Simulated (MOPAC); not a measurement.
# PM7 on Ga2AsN: a test of settings

Which settings matter? One reference run, then one change at a time; some changes are unwise on purpose.

Method: PM7, atoms fixed, no spin polarisation, in MOPAC 23.2.5.

**1. The system as given**

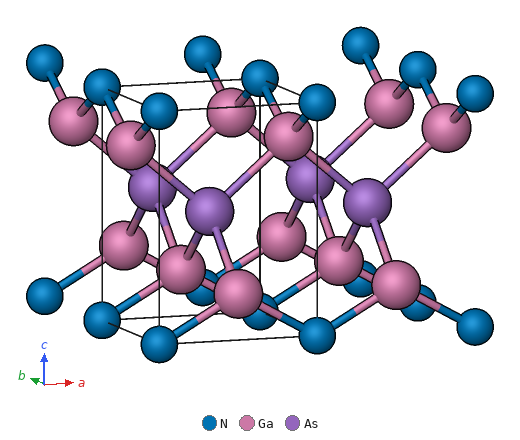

Start, viewed slightly off an axis; nitrogen blue, gallium pink, arsenic purple. 2×2×1 cells are drawn. Atoms on the faces are drawn again on the opposite ones.

Coordinates:

```cif
data_structure
_symmetry_space_group_name_H-M 'P-4m2'
_symmetry_Int_Tables_number 115
_cell_length_a 3.6039
_cell_length_b 3.6039
_cell_length_c 5.0638
_cell_angle_alpha 90.000
_cell_angle_beta 90.000
_cell_angle_gamma 90.000
_cell_volume 65.77
loop_
_atom_site_label
_atom_site_type_symbol
_atom_site_symmetry_multiplicity
_atom_site_Wyckoff_symbol
_atom_site_fract_x
_atom_site_fract_y
_atom_site_fract_z
_atom_site_occupancy
N1 N 1 a 0.00000 0.00000 0.00000 1
Ga1 Ga 2 g 0.00000 0.50000 0.80163 1
As1 As 1 c 0.50000 0.50000 0.50000 1
```

The structure type (ordered alloy on zincblende lattice) is imposed and need not be the compound's stable one.

**2. The reference run**

The gap of PM6 and PM7 is a difference of Hartree-Fock-like orbital energies, with no screening; it often comes out too large, and it hangs on the parameters.

run.mop reads:

```
PM7 1SCF GRADIENTS AUX(PRECISION=6) THREADS=1
crystal as a cluster of 3x3x2 conventional cells

N 0.000000 1 0.000000 1 0.000000 1
Ga 0.000000 1 1.801966 1 4.059257 1
As 1.801966 1 1.801966 1 2.531885 1
Ga 1.801966 1 0.000000 1 1.004512 1
N 0.000000 1 0.000000 1 5.063769 1
Ga 0.000000 1 1.801966 1 9.123027 1
As 1.801966 1 1.801966 1 7.595654 1
Ga 1.801966 1 0.000000 1 6.068281 1
N 0.000000 1 3.603933 1 0.000000 1
Ga 0.000000 1 5.405899 1 4.059257 1
As 1.801966 1 5.405899 1 2.531885 1
Ga 1.801966 1 3.603933 1 1.004512 1
N 0.000000 1 3.603933 1 5.063769 1
Ga 0.000000 1 5.405899 1 9.123027 1
As 1.801966 1 5.405899 1 7.595654 1
Ga 1.801966 1 3.603933 1 6.068281 1
N 0.000000 1 7.207865 1 0.000000 1
Ga 0.000000 1 9.009831 1 4.059257 1
As 1.801966 1 9.009831 1 2.531885 1
Ga 1.801966 1 7.207865 1 1.004512 1
N 0.000000 1 7.207865 1 5.063769 1
Ga 0.000000 1 9.009831 1 9.123027 1
As 1.801966 1 9.009831 1 7.595654 1
Ga 1.801966 1 7.207865 1 6.068281 1
N 3.603933 1 0.000000 1 0.000000 1
Ga 3.603933 1 1.801966 1 4.059257 1
As 5.405899 1 1.801966 1 2.531885 1
Ga 5.405899 1 0.000000 1 1.004512 1
N 3.603933 1 0.000000 1 5.063769 1
Ga 3.603933 1 1.801966 1 9.123027 1
As 5.405899 1 1.801966 1 7.595654 1
Ga 5.405899 1 0.000000 1 6.068281 1
N 3.603933 1 3.603933 1 0.000000 1
Ga 3.603933 1 5.405899 1 4.059257 1
As 5.405899 1 5.405899 1 2.531885 1
Ga 5.405899 1 3.603933 1 1.004512 1
N 3.603933 1 3.603933 1 5.063769 1
Ga 3.603933 1 5.405899 1 9.123027 1
As 5.405899 1 5.405899 1 7.595654 1
Ga 5.405899 1 3.603933 1 6.068281 1
N 3.603933 1 7.207865 1 0.000000 1
Ga 3.603933 1 9.009831 1 4.059257 1
As 5.405899 1 9.009831 1 2.531885 1
Ga 5.405899 1 7.207865 1 1.004512 1
N 3.603933 1 7.207865 1 5.063769 1
Ga 3.603933 1 9.009831 1 9.123027 1
As 5.405899 1 9.009831 1 7.595654 1
Ga 5.405899 1 7.207865 1 6.068281 1
N 7.207865 1 0.000000 1 0.000000 1
Ga 7.207865 1 1.801966 1 4.059257 1
As 9.009831 1 1.801966 1 2.531885 1
Ga 9.009831 1 0.000000 1 1.004512 1
N 7.207865 1 0.000000 1 5.063769 1
Ga 7.207865 1 1.801966 1 9.123027 1
As 9.009831 1 1.801966 1 7.595654 1
Ga 9.009831 1 0.000000 1 6.068281 1
N 7.207865 1 3.603933 1 0.000000 1
Ga 7.207865 1 5.405899 1 4.059257 1
As 9.009831 1 5.405899 1 2.531885 1
Ga 9.009831 1 3.603933 1 1.004512 1
N 7.207865 1 3.603933 1 5.063769 1
Ga 7.207865 1 5.405899 1 9.123027 1
As 9.009831 1 5.405899 1 7.595654 1
Ga 9.009831 1 3.603933 1 6.068281 1
N 7.207865 1 7.207865 1 0.000000 1
Ga 7.207865 1 9.009831 1 4.059257 1
As 9.009831 1 9.009831 1 2.531885 1
Ga 9.009831 1 7.207865 1 1.004512 1
N 7.207865 1 7.207865 1 5.063769 1
Ga 7.207865 1 9.009831 1 9.123027 1
As 9.009831 1 9.009831 1 7.595654 1
Ga 9.009831 1 7.207865 1 6.068281 1
Tv 10.811798 1 0.000000 1 0.000000 1
Tv 0.000000 1 10.811798 1 0.000000 1
Tv 0.000000 1 0.000000 1 10.127539 1
```

Run with:

```console
> mopac run.mop
```

Output, cut to the lines that bear on the results:

```text
[...]
           Empirical Formula: N18 Ga36 As18  =    72 atoms
[...]
     SCF FIELD WAS ACHIEVED
[...]
                                                       MOPAC v23.2.5 Linux
          FINAL HEAT OF FORMATION =       -290.97255 KCAL/MOL =   -1217.42917 KJ/MOL
          H.o.F. per unit cell    =        -16.16514 KCAL, for 18 unit cells, unit cell = N1 Ga2 As1
          GRADIENT NORM           =        203.54463          =       23.98797 PER ATOM
          IONIZATION POTENTIAL    =          7.119566 EV
          HOMO LUMO ENERGIES (EV) =         -7.120 -3.729
          NO. OF FILLED LEVELS    =        144
          MOLECULAR WEIGHT        =       4111.1694         POINT GROUP:  C1
          VOLUME OF UNIT CELL     =       1183.858 CUBIC ANGSTROMS
          DENSITY                 =          5.767 GRAMS/CC
                              A   =         10.812 ANGSTROMS
                              B   =         10.812 ANGSTROMS
                              C   =         10.128 ANGSTROMS
[...]
                             CARTESIAN COORDINATES
   1    N        0.000000000     0.000000000     0.000000000
   2   Ga        0.000000000     1.801966000     4.059257000
   3   As        1.801966000     1.801966000     2.531885000
   4   Ga        1.801966000     0.000000000     1.004512000
   5    N        0.000000000     0.000000000     5.063769000
   6   Ga        0.000000000     1.801966000     9.123027000
   7   As        1.801966000     1.801966000     7.595654000
   8   Ga        1.801966000     0.000000000     6.068281000
   9    N        0.000000000     3.603933000     0.000000000
  10   Ga        0.000000000     5.405899000     4.059257000
  11   As        1.801966000     5.405899000     2.531885000
  12   Ga        1.801966000     3.603933000     1.004512000
  13    N        0.000000000     3.603933000     5.063769000
[...]
              NET ATOMIC CHARGES AND DIPOLE CONTRIBUTIONS
  ATOM NO.   TYPE          CHARGE      No. of ELECS.   s-Pop       p-Pop       d-Pop
    1          N          -0.771941        5.7719     1.73461     4.03733
    2         Ga           0.398108        2.6019     1.00101     1.60088
    3         As          -0.024490        5.0245     1.44069     3.35204     0.23176
    4         Ga           0.398023        2.6020     1.00102     1.60096
    5          N          -0.771995        5.7720     1.73464     4.03736
    6         Ga           0.398030        2.6020     1.00101     1.60096
    7         As          -0.024478        5.0245     1.44067     3.35206     0.23176
    8         Ga           0.398115        2.6019     1.00100     1.60088
    9          N          -0.771909        5.7719     1.73463     4.03728
   10         Ga           0.398107        2.6019     1.00103     1.60086
   11         As          -0.024410        5.0244     1.44081     3.35186     0.23174
   12         Ga           0.398301        2.6017     1.00105     1.60065
[...]
 * JOB ENDED NORMALLY *
[...]
```

It took 9.2 s on 1 thread of Arm Neoverse V1, shared host; peak memory 0.04 GiB.

Gap 3.39 eV. The 72 atoms of the cluster fold only a few k-points onto the zone centre, so gap and energy may not be converged in the cluster's size.

**3. Change: method = MNDOD**

Changes to run.mop since step 2:

```diff
@@ -1,2 +1,2 @@
-PM7 1SCF GRADIENTS AUX(PRECISION=6) THREADS=1
+MNDOD 1SCF GRADIENTS AUX(PRECISION=6) THREADS=1
 crystal as a cluster of 3x3x2 conventional cells
```

Run with:

```console
> mopac run.mop
```

Output:

```text
[... start of the log left out ...]
    65         N          7.2079      7.2079      0.0000
    66        Ga          7.2079      9.0098      4.0593
    67        As          9.0098      9.0098      2.5319
    68        Ga          9.0098      7.2079      1.0045
    69         N          7.2079      7.2079      5.0638
    70        Ga          7.2079      9.0098      9.1230
    71        As          9.0098      9.0098      7.5957
    72        Ga          9.0098      7.2079      6.0683

  N: (MNDO): M.J.S. DEWAR, W. THIEL, J. AM. CHEM. SOC., 99, 4899, (1977)
 DATA ARE NOT AVAILABLE FOR ELEMENT NO. 31
 DATA ARE NOT AVAILABLE FOR ELEMENT NO. 33

          SOME ELEMENTS HAVE BEEN SPECIFIED FOR WHICH
          NO PARAMETERS ARE AVAILABLE.  CALCULATION STOPPED.

          Parameters for some elements are missing

           Empirical Formula: N18 Ga36 As18  =    72 atoms

 ******************************************************************************
 *                                                                            *
 *     Error and normal termination messages reported in this calculation     *
 *                                                                            *
 * Parameters for some elements are missing                                   *
 * JOB ENDED NORMALLY                                                         *
 *                                                                            *
 ******************************************************************************

 TOTAL JOB TIME:             0.00 SECONDS

 == MOPAC DONE ==
```

Wall time 0.05 s (1 thread of Arm Neoverse V1, shared host); peak memory 0.014 GiB.

The program refused the job: «Parameters for some elements are missing».

**4. Change: CUTOFP = 40**

Changes to run.mop since step 3:

```diff
@@ -1,2 +1,2 @@
-MNDOD 1SCF GRADIENTS AUX(PRECISION=6) THREADS=1
+PM7 1SCF CUTOFP=40 GRADIENTS AUX(PRECISION=6) THREADS=1
 crystal as a cluster of 3x3x2 conventional cells
```

Run with:

```console
> mopac run.mop
```

Output, cut to the lines that bear on the results:

```text
[...]
           Empirical Formula: N18 Ga36 As18  =    72 atoms
[...]
     SCF FIELD WAS ACHIEVED
[...]
                                                       MOPAC v23.2.5 Linux
          FINAL HEAT OF FORMATION =       -291.67444 KCAL/MOL =   -1220.36585 KJ/MOL
          H.o.F. per unit cell    =        -16.20414 KCAL, for 18 unit cells, unit cell = N1 Ga2 As1
          GRADIENT NORM           =        200.22105          =       23.59628 PER ATOM
          IONIZATION POTENTIAL    =          7.118266 EV
          HOMO LUMO ENERGIES (EV) =         -7.118 -3.728
          NO. OF FILLED LEVELS    =        144
          MOLECULAR WEIGHT        =       4111.1694         POINT GROUP:  C1
          VOLUME OF UNIT CELL     =       1183.858 CUBIC ANGSTROMS
          DENSITY                 =          5.767 GRAMS/CC
                              A   =         10.812 ANGSTROMS
                              B   =         10.812 ANGSTROMS
                              C   =         10.128 ANGSTROMS
[...]
              NET ATOMIC CHARGES AND DIPOLE CONTRIBUTIONS
  ATOM NO.   TYPE          CHARGE      No. of ELECS.   s-Pop       p-Pop       d-Pop
    1          N          -0.773124        5.7731     1.73472     4.03840
    2         Ga           0.398698        2.6013     1.00097     1.60033
    3         As          -0.024491        5.0245     1.44069     3.35196     0.23184
    4         Ga           0.398612        2.6014     1.00098     1.60041
    5          N          -0.773177        5.7732     1.73475     4.03843
    6         Ga           0.398619        2.6014     1.00097     1.60041
    7         As          -0.024478        5.0245     1.44066     3.35198     0.23184
    8         Ga           0.398705        2.6013     1.00096     1.60033
    9          N          -0.773091        5.7731     1.73474     4.03835
   10         Ga           0.398698        2.6013     1.00099     1.60031
   11         As          -0.024409        5.0244     1.44081     3.35178     0.23182
   12         Ga           0.398893        2.6011     1.00101     1.60010
[...]
 * JOB ENDED NORMALLY *
[...]
```

Wall time 11 s (1 thread of Arm Neoverse V1, shared host); peak memory 0.045 GiB.

Against the reference run the gap moves by 0.00 eV and the energy by -0.4 meV/atom.

**5. Change: CUTOFP = 10**

Changes to run.mop since step 4:

```diff
@@ -1,2 +1,2 @@
-PM7 1SCF CUTOFP=40 GRADIENTS AUX(PRECISION=6) THREADS=1
+PM7 1SCF CUTOFP=10 GRADIENTS AUX(PRECISION=6) THREADS=1
 crystal as a cluster of 3x3x2 conventional cells
```

Run with:

```console
> mopac run.mop
```

Output, cut to the lines that bear on the results:

```text
[...]
           Empirical Formula: N18 Ga36 As18  =    72 atoms
[...]
     SCF FIELD WAS ACHIEVED
[...]
                                                       MOPAC v23.2.5 Linux
          FINAL HEAT OF FORMATION =       -286.42190 KCAL/MOL =   -1198.38922 KJ/MOL
          H.o.F. per unit cell    =        -15.91233 KCAL, for 18 unit cells, unit cell = N1 Ga2 As1
          GRADIENT NORM           =        205.11969          =       24.17359 PER ATOM
          IONIZATION POTENTIAL    =          7.121451 EV
          HOMO LUMO ENERGIES (EV) =         -7.121 -3.726
          NO. OF FILLED LEVELS    =        144
          MOLECULAR WEIGHT        =       4111.1694         POINT GROUP:  C1
          VOLUME OF UNIT CELL     =       1183.858 CUBIC ANGSTROMS
          DENSITY                 =          5.767 GRAMS/CC
                              A   =         10.812 ANGSTROMS
                              B   =         10.812 ANGSTROMS
                              C   =         10.128 ANGSTROMS
[...]
              NET ATOMIC CHARGES AND DIPOLE CONTRIBUTIONS
  ATOM NO.   TYPE          CHARGE      No. of ELECS.   s-Pop       p-Pop       d-Pop
    1          N          -0.764348        5.7643     1.73391     4.03044
    2         Ga           0.394986        2.6050     1.00124     1.60377
    3         As          -0.025788        5.0258     1.44098     3.35308     0.23174
    4         Ga           0.394916        2.6051     1.00125     1.60384
    5          N          -0.764399        5.7644     1.73394     4.03046
    6         Ga           0.394923        2.6051     1.00124     1.60384
    7         As          -0.025779        5.0258     1.44095     3.35310     0.23173
    8         Ga           0.394992        2.6050     1.00123     1.60378
    9          N          -0.764330        5.7643     1.73393     4.03040
   10         Ga           0.394976        2.6050     1.00126     1.60376
   11         As          -0.025731        5.0257     1.44110     3.35292     0.23171
   12         Ga           0.395143        2.6049     1.00128     1.60358
[...]
 * JOB ENDED NORMALLY *
[...]
```

Wall time 6.1 s (1 thread of Arm Neoverse V1, shared host); peak memory 0.036 GiB.

Against the reference run the gap moves by 0.00 eV and the energy by +2.7 meV/atom.

**6. Change: method = PM6-ORG**

Changes to run.mop since step 5:

```diff
@@ -1,2 +1,2 @@
-PM7 1SCF CUTOFP=10 GRADIENTS AUX(PRECISION=6) THREADS=1
+PM6-ORG 1SCF GRADIENTS AUX(PRECISION=6) THREADS=1
 crystal as a cluster of 3x3x2 conventional cells
```

Run with:

```console
> mopac run.mop
```

Output:

```text
[... start of the log left out ...]
    61         N          7.2079      3.6039      5.0638
    62        Ga          7.2079      5.4059      9.1230
    63        As          9.0098      5.4059      7.5957
    64        Ga          9.0098      3.6039      6.0683
    65         N          7.2079      7.2079      0.0000
    66        Ga          7.2079      9.0098      4.0593
    67        As          9.0098      9.0098      2.5319
    68        Ga          9.0098      7.2079      1.0045
    69         N          7.2079      7.2079      5.0638
    70        Ga          7.2079      9.0098      9.1230
    71        As          9.0098      9.0098      7.5957
    72        Ga          9.0098      7.2079      6.0683

          DATA ARE NOT AVAILABLE FOR ELEMENT NO. 31
          DATA ARE NOT AVAILABLE FOR ELEMENT NO. 33

          Parameters for some elements are missing

           Empirical Formula: N18 Ga36 As18  =    72 atoms

 ******************************************************************************
 *                                                                            *
 *     Error and normal termination messages reported in this calculation     *
 *                                                                            *
 * Parameters for some elements are missing                                   *
 * JOB ENDED NORMALLY                                                         *
 *                                                                            *
 ******************************************************************************

 TOTAL JOB TIME:             0.00 SECONDS

 == MOPAC DONE ==
```

Wall time 0.06 s (1 thread of Arm Neoverse V1, shared host); peak memory 0.014 GiB.

The program refused the job: «Parameters for some elements are missing».

**7. Change: method = PM8**

Changes to run.mop since step 6:

```diff
@@ -1,2 +1,2 @@
-PM6-ORG 1SCF GRADIENTS AUX(PRECISION=6) THREADS=1
+PM8 1SCF GRADIENTS AUX(PRECISION=6) THREADS=1
 crystal as a cluster of 3x3x2 conventional cells
```

Run with:

```console
> mopac run.mop
```

Output:

```text
[... start of the log left out ...]
    65         N          7.2079      7.2079      0.0000
    66        Ga          7.2079      9.0098      4.0593
    67        As          9.0098      9.0098      2.5319
    68        Ga          9.0098      7.2079      1.0045
    69         N          7.2079      7.2079      5.0638
    70        Ga          7.2079      9.0098      9.1230
    71        As          9.0098      9.0098      7.5957
    72        Ga          9.0098      7.2079      6.0683

 DATA ARE NOT AVAILABLE FOR ELEMENT NO.  7
 DATA ARE NOT AVAILABLE FOR ELEMENT NO. 31
 DATA ARE NOT AVAILABLE FOR ELEMENT NO. 33

          SOME ELEMENTS HAVE BEEN SPECIFIED FOR WHICH
          NO PARAMETERS ARE AVAILABLE.  CALCULATION STOPPED.

          Parameters for some elements are missing

           Empirical Formula: N18 Ga36 As18  =    72 atoms

 ******************************************************************************
 *                                                                            *
 *     Error and normal termination messages reported in this calculation     *
 *                                                                            *
 * Parameters for some elements are missing                                   *
 * JOB ENDED NORMALLY                                                         *
 *                                                                            *
 ******************************************************************************

 TOTAL JOB TIME:             0.01 SECONDS

 == MOPAC DONE ==
```

Wall time 0.06 s (1 thread of Arm Neoverse V1, shared host); peak memory 0.014 GiB.

The program refused the job: «Parameters for some elements are missing».

**8. Change: cluster = 1x1x1**

run.mop reads:

```
PM7 1SCF GRADIENTS AUX(PRECISION=6) THREADS=1
crystal as a cluster of 1x1x1 conventional cells

N 0.000000 1 0.000000 1 0.000000 1
Ga 0.000000 1 1.801966 1 4.059257 1
As 1.801966 1 1.801966 1 2.531885 1
Ga 1.801966 1 0.000000 1 1.004512 1
Tv 3.603933 1 0.000000 1 0.000000 1
Tv 0.000000 1 3.603933 1 0.000000 1
Tv 0.000000 1 0.000000 1 5.063769 1
```

Run with:

```console
> mopac run.mop
```

Output:

```text
[... start of the log left out ...]
     2        Ga          0.0000      1.8020      4.0593
     3        As          1.8020      1.8020      2.5319
     4        Ga          1.8020      0.0000      1.0045

 General Reference for PM7:
 "Optimization of Parameters for Semiempirical Methods VI: More Modifications to the
 NDDO Approximations and Re-optimization of Parameters", J. J. P. Stewart, J. Mol. Mod., 1:32, 19 (2013)

           Empirical Formula: N Ga2 As  =     4 atoms

          Translation vector length 1:    3.604 Angstroms
          Translation vector length 2:    3.604 Angstroms
          Translation vector length 3:    5.064 Angstroms

          Distance between faces 2 and 3 is unreasonably small: 3.604 Angstroms, min: 4.000
          Distance between faces 1 and 3 is unreasonably small: 3.604 Angstroms, min: 4.000

          One or more translation vectors are unreasonably small
          To over-ride this safety check, add keyword 'GEO-OK'

 ******************************************************************************
 *                                                                            *
 *     Error and normal termination messages reported in this calculation     *
 *                                                                            *
 * One or more translation vectors are unreasonably small                     *
 * JOB ENDED NORMALLY                                                         *
 *                                                                            *
 ******************************************************************************

 TOTAL JOB TIME:             0.00 SECONDS

 == MOPAC DONE ==
```

It took 0.05 s on 1 thread of Arm Neoverse V1, shared host; peak memory 0.014 GiB.

The program refused the job.

**9. What moved**

| change | ends | gap (eV) | energy (meV/atom) | pressure (GPa) | time |
| --- | --- | --- | --- | --- | --- |
| none | converged | 3.39 | 0 | – | 9.2 s |
| method = MNDOD | refused | – | – | – | 0.05 s |
| CUTOFP = 40 | converged | 0.00 | -0.4 | – | 11 s |
| CUTOFP = 10 | converged | 0.00 | +2.7 | – | 6.1 s |
| method = PM6-ORG | refused | – | – | – | 0.06 s |
| method = PM8 | refused | – | – | – | 0.06 s |
| cluster = 1x1x1 | refused | – | – | – | 0.05 s |

The first row holds values, the others changes from it. Keys are the program's: temperature in eV (tblite) or K (CP2K), cutoffs in Ry, CUTOFP in Å. Among the numerical settings, CUTOFP = 10 moves the energy most (+2.7 meV/atom). 4 of the 6 changes gave no result. The changed runs test settings; they are no properties of the crystal.
